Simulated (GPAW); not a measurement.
# 1T-SbSeI monolayer in an electric field

Wanted: the out-of-plane polarisability of 1T-SbSeI monolayer.

Main program and level: GPAW 26.7.0; GPAW, PAW setups; layer in a repeated cell with vacuum, relaxation of atoms and in-plane cell, in the first sound run; inputs show where later runs differ.

## 1. The structure

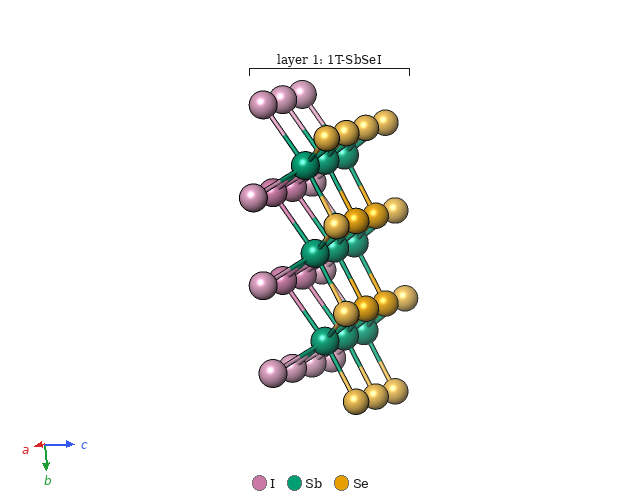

The starting structure, seen from the side, with the c axis across the page (iodine pink, antimony teal, selenium orange). 2×2×1 cells are drawn. Some periodic images of atoms are drawn too.

The cell holds 3 atoms: 1 I, 1 Sb and 1 Se. Cell: a = 4.201 Å, b = 4.201 Å, c = 19.000 Å, α = 90.0°, β = 90.0°, γ = 120.0°. Vacuum lies along c.

## 2. Relaxing the atoms

The atoms are relaxed first, since the surface dipole, and with it the work function, follows the positions of the outer layers.

Contents of run.py:

```python
import json
import numpy as np
from ase import Atoms
from ase.filters import FrechetCellFilter
from ase.optimize import BFGS
from gpaw import GPAW, PW

slab = Atoms(
    ['I', 'Sb', 'Se'],
    positions=[
        [2.10038, 1.21265, 8.00000],
        [0.00000, 0.00000, 9.72476],
        [-0.00000, 2.42530, 10.99952]],
    cell=[[4.20075, 0.0, 0.0], [-2.10038, 3.63796, 0.0], [0.0, 0.0, 18.9995]],
    pbc=[True, True, True])

slab.calc = GPAW(mode=PW(600), xc='PBE', kpts={'size': (9, 9, 1), 'gamma': True},
                 occupations={'name': 'fermi-dirac', 'width': 0.05}, nbands='160%',
                 convergence={'density': 1e-05}, maxiter=200,
                 symmetry={'tolerance': 1e-3}, txt='slab.txt')
result = {}
# The in-plane cell is free; stress needs a cell that repeats along all three vectors
path = []
opt = BFGS(FrechetCellFilter(slab, mask=[1, 1, 0, 0, 0, 1]), maxstep=0.2)
opt.attach(lambda: path.append((slab.get_potential_energy(), slab.positions.tolist(), slab.get_forces().tolist())))
result['relaxed'] = bool(opt.run(fmax=0.02, steps=45))
result['path'] = path
result['cell'] = slab.cell.tolist()
print('in-plane lattice', slab.cell.cellpar().round(4)[[0, 1, 5]])
energy = slab.get_potential_energy()
fermi = slab.calc.get_fermi_level()
v = slab.calc.get_electrostatic_potential().mean((0, 1)) - fermi
n = slab.calc.get_pseudo_density().mean((0, 1))
L = slab.cell[2, 2]
z = np.arange(len(v)) * L / len(v)
low, high = slab.positions[:, 2].min(), slab.positions[:, 2].max()
below, above = np.interp([low - 5.8, high + 5.8], z, v)
slopes = [np.interp(x, z, np.gradient(v, z)) for x in (low - 5.8, high + 5.8)]
eps = np.array([[slab.calc.get_eigenvalues(k, s) for k in range(len(slab.calc.get_ibz_k_points()))]
                for s in range(slab.calc.get_number_of_spins())]) - fermi
top, bottom = eps[eps < 0].max(), eps[eps > 0].min()
dipole = slab.get_dipole_moment()[2]
print(f'energy {energy:.4f} eV, Fermi level {fermi:.4f} eV, dipole {dipole:.5f} e A')
print(f'potential 5.8 A off the faces, from the Fermi level: lower {below:.4f} eV, upper {above:.4f} eV')
print(f'slope of the potential there: lower {slopes[0]:.5f}, upper {slopes[1]:.5f} eV/A')
print(f'nearest levels on the mesh: {top:.4f} and {bottom:.4f} eV')
print('magnetic moment', round(slab.get_magnetic_moment(), 3))
result.update(energy=energy, fermi=fermi, dipole=dipole, below=below, above=above, slopes=slopes, edges=[top, bottom],
              z=z.tolist(), v=v.tolist(), n=n.tolist(), positions=slab.positions.tolist(),
              forces=slab.get_forces(apply_constraint=False).tolist(), moments=slab.get_magnetic_moments().tolist())
json.dump(result, open('result.json', 'w'))
```

On the command line:

```sh
> OMP_NUM_THREADS=1 OPENBLAS_NUM_THREADS=1 python run.py
```

Output:

```text
Step          Energy          fmax
BFGS:    0       -9.857605        2.029640
BFGS:    1       -9.971394        1.686585
BFGS:    2      -10.221769        0.476751
BFGS:    3      -10.237736        0.306828
BFGS:    4      -10.246473        0.375593
BFGS:    5      -10.261651        0.427132
BFGS:    6      -10.283908        0.392952
BFGS:    7      -10.302792        0.238243
BFGS:    8      -10.311362        0.086288
BFGS:    9      -10.312530        0.030075
BFGS:   10      -10.312575        0.022373
BFGS:   11      -10.312593        0.013404
in-plane lattice [  4.1669   4.1669 120.    ]
energy -10.3126 eV, Fermi level -1.5822 eV, dipole -0.00432 e A
potential 5.8 A off the faces, from the Fermi level: lower 4.9880 eV, upper 4.9987 eV
slope of the potential there: lower -0.00281, upper -0.00278 eV/A
nearest levels on the mesh: -0.6821 and 0.5885 eV
magnetic moment 0.0
```

Wall time 4.7 min (1 thread of AMD EPYC 9R14 (Zen 4), shared host); peak memory 0.51 GiB.

This step gave:

* dipole along the normal: -0.004320 e·Å
* levels nearest the Fermi level on the mesh: -0.6821, 0.5885 eV from the Fermi level

Electrostatic potential energy of an electron (without an applied field's), less the Fermi level, planar mean against z:

| z (Å) | electrostatic potential energy of an electron (without an applied field's), less the Fermi level, planar mean (eV) |
| --- | --- |
| 0 | 4.99 |
| 1 | 4.99 |
| 2 | 4.99 |
| 3 | 4.98 |
| 4 | 4.98 |
| 5 | 4.96 |
| 6 | 4.63 |
| 7 | -1.47 |
| 8 | -9.87 |
| 9 | -1.87 |
| 10 | -12.1 |
| 11 | -9.57 |
| 12 | 1.13 |
| 13 | 4.80 |
| 14 | 5.00 |
| 15 | 5.00 |
| 16 | 5.00 |
| 17 | 5.00 |
| 18 | 5.00 |

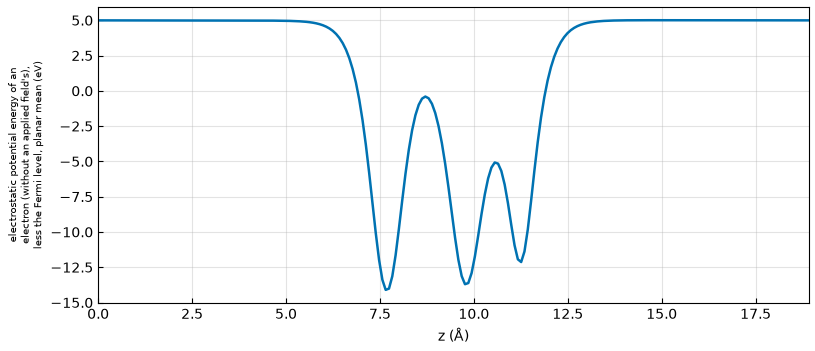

Electrostatic potential energy of an electron (without an applied field's), less the Fermi level, planar mean against z.

The pseudo valence density, planar mean oscillates, so the rows of the table below give means over windows of 1 Å about each position, cut where the curve ends. Its maxima inside the range that stand out by 2 % of the span (Å: e/Å³): 7.2: 0.257, 8.3: 0.274, 9.9: 1.05, 11.6: 0.251. Its minima: 7.7: 0.130, 8.8: 0.190, 11.3: 0.151.

Pseudo valence density, planar mean against z; means over each step:

| z (Å) | pseudo valence density, planar mean (e/Å³) |
| --- | --- |
| 4 | 6.5e-5 |
| 5 | 0.00129 |
| 6 | 0.0246 |
| 7 | 0.183 |
| 8 | 0.211 |
| 9 | 0.289 |
| 10 | 0.724 |
| 11 | 0.260 |
| 12 | 0.154 |
| 13 | 0.0143 |
| 14 | 7.7e-4 |
| 15 | 4.3e-5 |

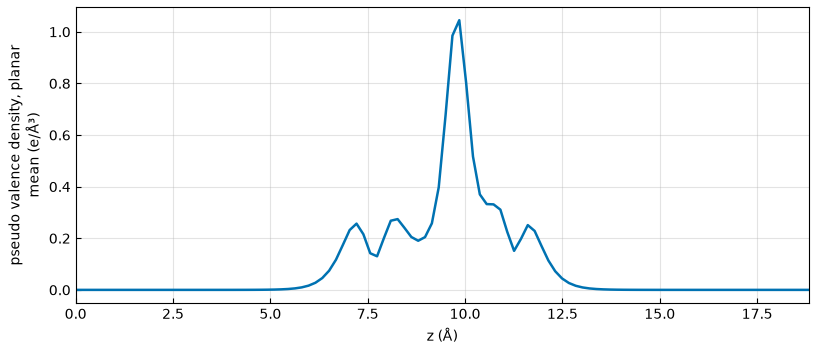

Pseudo valence density, planar mean, plotted against z.

The relaxation lowered the energy of the cell by 0.455 eV (energies extrapolated to zero smearing; the optimiser's log prints free energies). The largest force left on a free atom is 0.013 eV/Å.

## 3. The slab's potential

The work function is the vacuum plateau of the electrostatic potential less the Fermi level; a dipole layer lets the two faces have plateaus of their own.

This step: GPAW, PAW setups; slab in vacuum (GPAW 26.7.0).

The cell differs from the one that the last finished run ended in (c 19.000 → 19.575 Å).

Changes to run.py since step 2:

```diff
@@ -3,4 +3,2 @@
 from ase import Atoms
-from ase.filters import FrechetCellFilter
-from ase.optimize import BFGS
 from gpaw import GPAW, PW
@@ -10,21 +8,14 @@
     positions=[
-        [2.10038, 1.21265, 8.00000],
-        [0.00000, 0.00000, 9.72476],
-        [-0.00000, 2.42530, 10.99952]],
-    cell=[[4.20075, 0.0, 0.0], [-2.10038, 3.63796, 0.0], [0.0, 0.0, 18.9995]],
-    pbc=[True, True, True])
+        [2.08345, 1.20288, 8.00000],
+        [0.00000, -0.00000, 10.10730],
+        [-0.00000, 2.40576, 11.57521]],
+    cell=[[4.1669, -0.0, 0.0], [-2.08345, 3.60864, 0.0], [0.0, 0.0, 19.5752]],
+    pbc=[True, True, False])
 
-slab.calc = GPAW(mode=PW(600), xc='PBE', kpts={'size': (9, 9, 1), 'gamma': True},
+slab.calc = GPAW(mode=PW(400), xc='PBE', kpts={'size': (9, 9, 1), 'gamma': True},
                  occupations={'name': 'fermi-dirac', 'width': 0.05}, nbands='160%',
                  convergence={'density': 1e-05}, maxiter=200,
+                 poissonsolver={'dipolelayer': 'xy'},
                  symmetry={'tolerance': 1e-3}, txt='slab.txt')
 result = {}
-# The in-plane cell is free; stress needs a cell that repeats along all three vectors
-path = []
-opt = BFGS(FrechetCellFilter(slab, mask=[1, 1, 0, 0, 0, 1]), maxstep=0.2)
-opt.attach(lambda: path.append((slab.get_potential_energy(), slab.positions.tolist(), slab.get_forces().tolist())))
-result['relaxed'] = bool(opt.run(fmax=0.02, steps=45))
-result['path'] = path
-result['cell'] = slab.cell.tolist()
-print('in-plane lattice', slab.cell.cellpar().round(4)[[0, 1, 5]])
 energy = slab.get_potential_energy()
```

Output:

```text
energy -10.1754 eV, Fermi level -1.6826 eV, dipole -0.00300 e A
potential 5.8 A off the faces, from the Fermi level: lower 4.9749 eV, upper 5.0136 eV
slope of the potential there: lower -0.00004, upper 0.00008 eV/A
nearest levels on the mesh: -0.6827 and 0.5891 eV
magnetic moment 0.0
```

Wall time 14 s (1 thread); peak memory 0.22 GiB.

This step gave:

```yaml
dipole_along_the_normal: -0.002998 e·Å
levels_nearest_the_fermi_level_on_the_mesh: -0.6827, 0.5891 eV from the Fermi level
upper_work_function: 5.014 eV
lower_work_function: 4.975 eV
upper_ionisation_energy: 5.696 eV
```

Table of electrostatic potential energy of an electron (without an applied field's), less the Fermi level, planar mean by z:

| z (Å) | electrostatic potential energy of an electron (without an applied field's), less the Fermi level, planar mean (eV) |
| --- | --- |
| 0 | 4.99 |
| 1 | 4.97 |
| 2 | 4.97 |
| 3 | 4.97 |
| 4 | 4.97 |
| 5 | 4.97 |
| 6 | 4.84 |
| 7 | 2.32 |
| 8 | -14.0 |
| 9 | -0.459 |
| 10 | -13.1 |
| 11 | -5.35 |
| 12 | -4.08 |
| 13 | 4.48 |
| 14 | 4.98 |
| 15 | 5.01 |
| 16 | 5.01 |
| 17 | 5.01 |
| 18 | 5.01 |
| 19 | 5.01 |

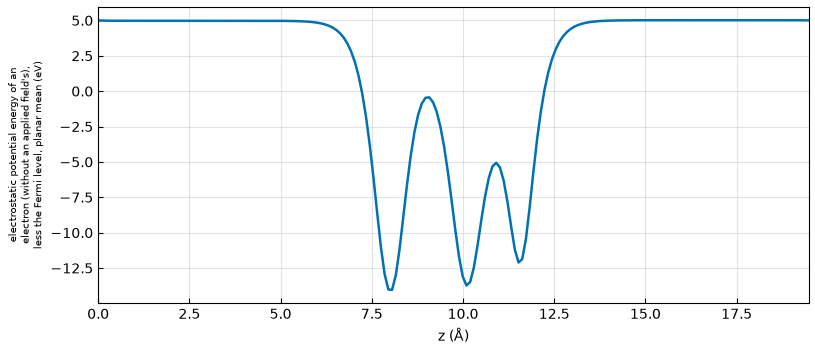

Electrostatic potential energy of an electron (without an applied field's), less the Fermi level, planar mean against z.

The pseudo valence density, planar mean oscillates, so the rows of the table below give means over windows of 1 Å about each position, cut where the curve ends. Its maxima inside the range that stand out by 2 % of the span (Å: e/Å³): 7.5: 0.256, 8.6: 0.277, 10.2: 1.03, 12.0: 0.246. Its minima: 8.0: 0.126, 9.2: 0.192, 11.6: 0.153.

Pseudo valence density, planar mean against z; means over each step:

| z (Å) | pseudo valence density, planar mean (e/Å³) |
| --- | --- |
| 4 | 2.5e-5 |
| 5 | 4.9e-4 |
| 6 | 0.00989 |
| 7 | 0.129 |
| 8 | 0.199 |
| 9 | 0.231 |
| 10 | 0.722 |
| 11 | 0.340 |
| 12 | 0.191 |
| 13 | 0.0367 |
| 14 | 0.00198 |
| 15 | 1.1e-4 |
| 16 | 6.0e-6 |

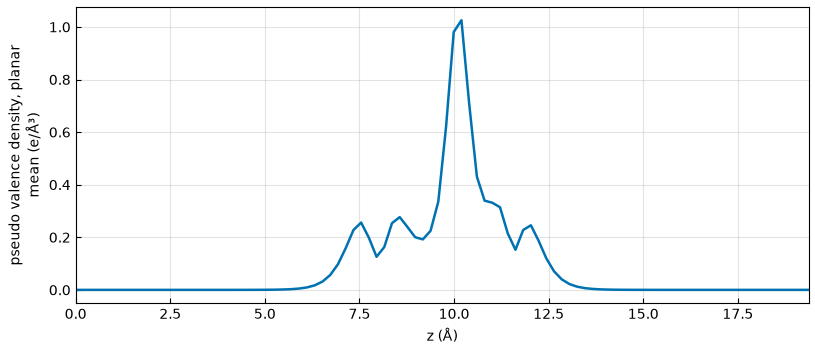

Pseudo valence density, planar mean against z.

The layer is gapped, so the Fermi level lies somewhere inside the gap, set by smearing and numerics, and these work functions are no property of the material; the band edges below the vacuum level are. The potential is flat to 8.5e-5 eV/Å where it is read, so the vacuum is wide enough.

## 4. In a field

A uniform field along the normal polarises the slab; the atoms stay fixed, so this is the electronic response alone.

Changes to run.py since step 3:

```diff
@@ -4,2 +4,3 @@
 from gpaw import GPAW, PW
+from gpaw.external import ConstantElectricField
 
@@ -18,2 +19,3 @@
                  poissonsolver={'dipolelayer': 'xy'},
+                 external=ConstantElectricField(-0.2, [0, 0, 1]),
                  symmetry={'tolerance': 1e-3}, txt='slab.txt')
```

Output:

```text
energy -10.1855 eV, Fermi level -1.6766 eV, dipole -0.09820 e A
potential 5.8 A off the faces, from the Fermi level: lower 4.3950 eV, upper 5.5766 eV
slope of the potential there: lower 0.00012, upper 0.00024 eV/A
nearest levels on the mesh: -0.6892 and 0.5962 eV
magnetic moment 0.0
```

It took 33 s on 1 thread; peak memory 0.34 GiB.

Numbers from this step:

* dipole along the normal: -0.09820 e·Å
* levels nearest the Fermi level on the mesh: -0.6892, 0.5962 eV from the Fermi level
* potential below the slab, the applied field's own ramp left out: 4.395 eV from the Fermi level
* potential above the slab, the applied field's own ramp left out: 5.577 eV from the Fermi level

Table of electrostatic potential energy of an electron (without an applied field's), less the Fermi level, planar mean by z:

| z (Å) | electrostatic potential energy of an electron (without an applied field's), less the Fermi level, planar mean (eV) |
| --- | --- |
| 0 | 4.99 |
| 1 | 4.40 |
| 2 | 4.40 |
| 3 | 4.39 |
| 4 | 4.39 |
| 5 | 4.39 |
| 6 | 4.27 |
| 7 | 1.81 |
| 8 | -14.4 |
| 9 | -0.611 |
| 10 | -13.1 |
| 11 | -5.12 |
| 12 | -3.66 |
| 13 | 5.01 |
| 14 | 5.54 |
| 15 | 5.57 |
| 16 | 5.58 |
| 17 | 5.58 |
| 18 | 5.58 |
| 19 | 5.58 |

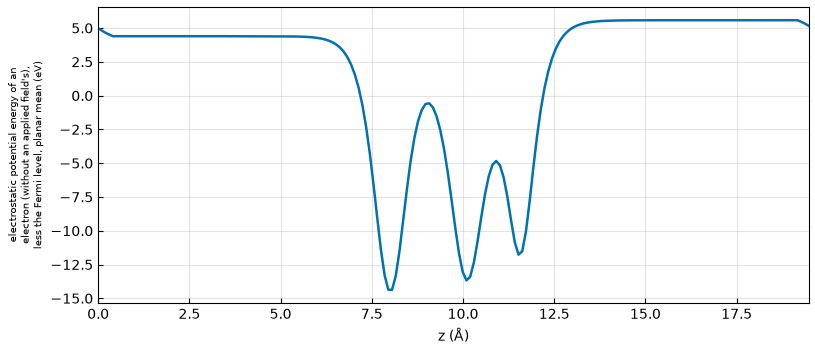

Electrostatic potential energy of an electron (without an applied field's), less the Fermi level, planar mean, plotted against z.

The dipole is now -0.0982 e Å, against -0.0030 in the run without a field.

## 5. Field on

Changes to run.py since step 4:

```diff
@@ -19,3 +19,3 @@
                  poissonsolver={'dipolelayer': 'xy'},
-                 external=ConstantElectricField(-0.2, [0, 0, 1]),
+                 external=ConstantElectricField(-0.1, [0, 0, 1]),
                  symmetry={'tolerance': 1e-3}, txt='slab.txt')
```

Output:

```text
energy -10.1781 eV, Fermi level -1.6791 eV, dipole -0.05069 e A
potential 5.8 A off the faces, from the Fermi level: lower 4.6843 eV, upper 5.2942 eV
slope of the potential there: lower 0.00004, upper 0.00016 eV/A
nearest levels on the mesh: -0.6860 and 0.5927 eV
magnetic moment 0.0
```

Run time: 31 s. Hardware: 1 thread; peak memory 0.34 GiB.

Numbers from this step:

```
dipole along the normal                                         : -0.05069 e·Å
levels nearest the Fermi level on the mesh                      : -0.6860, 0.5927 eV from the Fermi level
potential below the slab, the applied field's own ramp left out : 4.684 eV from the Fermi level
potential above the slab, the applied field's own ramp left out : 5.294 eV from the Fermi level
```

Table of electrostatic potential energy of an electron (without an applied field's), less the Fermi level, planar mean by z:

| z (Å) | electrostatic potential energy of an electron (without an applied field's), less the Fermi level, planar mean (eV) |
| --- | --- |
| 0 | 4.99 |
| 2 | 4.68 |
| 4 | 4.68 |
| 6 | 4.55 |
| 8 | -14.2 |
| 10 | -13.1 |
| 12 | -3.87 |
| 14 | 5.26 |
| 16 | 5.29 |
| 18 | 5.29 |

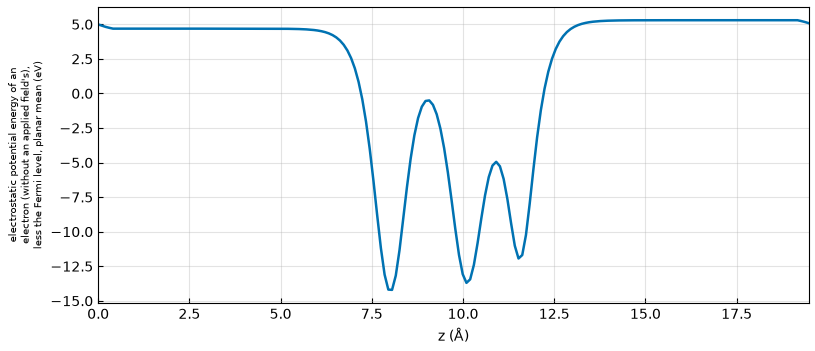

Electrostatic potential energy of an electron (without an applied field's), less the Fermi level, planar mean, plotted against z.

The dipole is now -0.0507 e Å, against -0.0030 in the run without a field.

## 6. Field on

Changes to run.py since step 5:

```diff
@@ -19,3 +19,3 @@
                  poissonsolver={'dipolelayer': 'xy'},
-                 external=ConstantElectricField(-0.1, [0, 0, 1]),
+                 external=ConstantElectricField(-0.05, [0, 0, 1]),
                  symmetry={'tolerance': 1e-3}, txt='slab.txt')
```

Output:

```text
energy -10.1762 eV, Fermi level -1.6807 eV, dipole -0.02695 e A
potential 5.8 A off the faces, from the Fermi level: lower 4.8295 eV, upper 5.1537 eV
slope of the potential there: lower 0.00000, upper 0.00012 eV/A
nearest levels on the mesh: -0.6844 and 0.5909 eV
magnetic moment 0.0
```

Run time: 31 s. Hardware: 1 thread; peak memory 0.34 GiB.

Table of electrostatic potential energy of an electron (without an applied field's), less the Fermi level, planar mean by z:

| z (Å) | electrostatic potential energy of an electron (without an applied field's), less the Fermi level, planar mean (eV) |
| --- | --- |
| 0 | 4.99 |
| 1 | 4.83 |
| 2 | 4.83 |
| 3 | 4.83 |
| 4 | 4.83 |
| 5 | 4.82 |
| 6 | 4.70 |
| 7 | 2.19 |
| 8 | -14.1 |
| 9 | -0.497 |
| 10 | -13.1 |
| 11 | -5.30 |
| 12 | -3.98 |
| 13 | 4.61 |
| 14 | 5.12 |
| 15 | 5.15 |
| 16 | 5.15 |
| 17 | 5.15 |
| 18 | 5.15 |
| 19 | 5.15 |

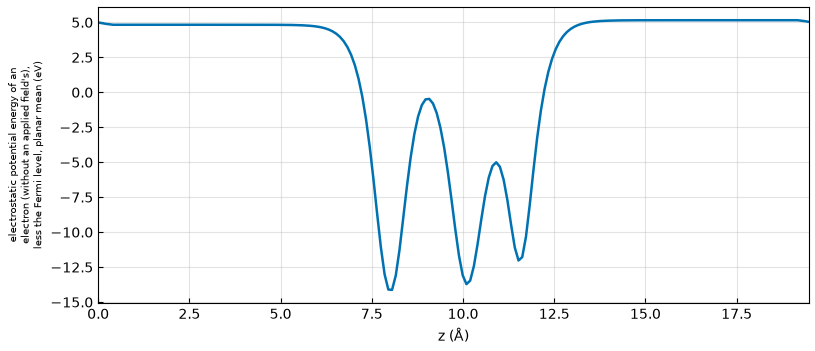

Electrostatic potential energy of an electron (without an applied field's), less the Fermi level, planar mean against z.

## 7. In a field

Changes to run.py since step 6:

```diff
@@ -19,3 +19,3 @@
                  poissonsolver={'dipolelayer': 'xy'},
-                 external=ConstantElectricField(-0.05, [0, 0, 1]),
+                 external=ConstantElectricField(0.05, [0, 0, 1]),
                  symmetry={'tolerance': 1e-3}, txt='slab.txt')
```

Output:

```text
energy -10.1758 eV, Fermi level -1.6847 eV, dipole 0.02050 e A
potential 5.8 A off the faces, from the Fermi level: lower 5.1207 eV, upper 4.8738 eV
slope of the potential there: lower -0.00007, upper 0.00004 eV/A
nearest levels on the mesh: -0.6810 and 0.5873 eV
magnetic moment 0.0
```

Wall time 32 s (1 thread); peak memory 0.34 GiB.

Electrostatic potential energy of an electron (without an applied field's), less the Fermi level, planar mean against z:

| z (Å) | electrostatic potential energy of an electron (without an applied field's), less the Fermi level, planar mean (eV) |
| --- | --- |
| 0 | 5.00 |
| 2 | 5.12 |
| 4 | 5.12 |
| 6 | 4.98 |
| 8 | -13.9 |
| 10 | -13.2 |
| 12 | -4.19 |
| 14 | 4.85 |
| 16 | 4.87 |
| 18 | 4.87 |

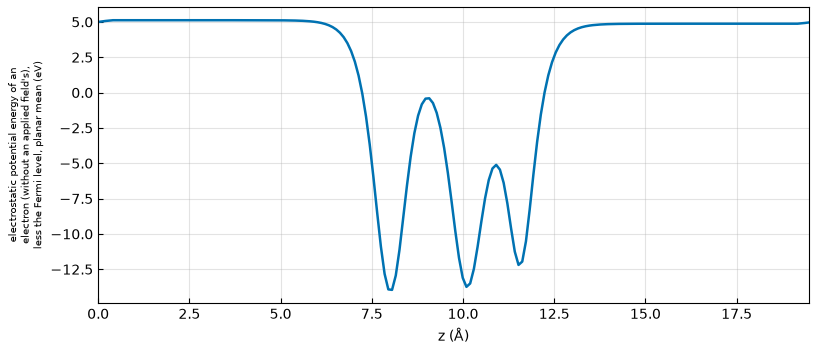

Electrostatic potential energy of an electron (without an applied field's), less the Fermi level, planar mean, plotted against z.

## 8. Field on

Changes to run.py since step 7:

```diff
@@ -19,3 +19,3 @@
                  poissonsolver={'dipolelayer': 'xy'},
-                 external=ConstantElectricField(0.05, [0, 0, 1]),
+                 external=ConstantElectricField(0.1, [0, 0, 1]),
                  symmetry={'tolerance': 1e-3}, txt='slab.txt')
```

Output:

```text
energy -10.1775 eV, Fermi level -1.6871 eV, dipole 0.04423 e A
potential 5.8 A off the faces, from the Fermi level: lower 5.2668 eV, upper 4.7345 eV
slope of the potential there: lower -0.00011, upper 0.00001 eV/A
nearest levels on the mesh: -0.6793 and 0.5855 eV
magnetic moment 0.0
```

Wall time 32 s (1 thread); peak memory 0.34 GiB.

The dipole is now 0.0442 e Å, against -0.0030 in the run without a field.

[end of part 1 of 2]

[Logs are printed without paths, hosts, clocks, repeated set-up lines and the standing remarks that a program may print on its own settings, such as how far it seeks lower states.]

[Hosts, paths, dates, database ids (printed as entryN), source tags and the programs' standing remarks are cut or masked in the printed files.]
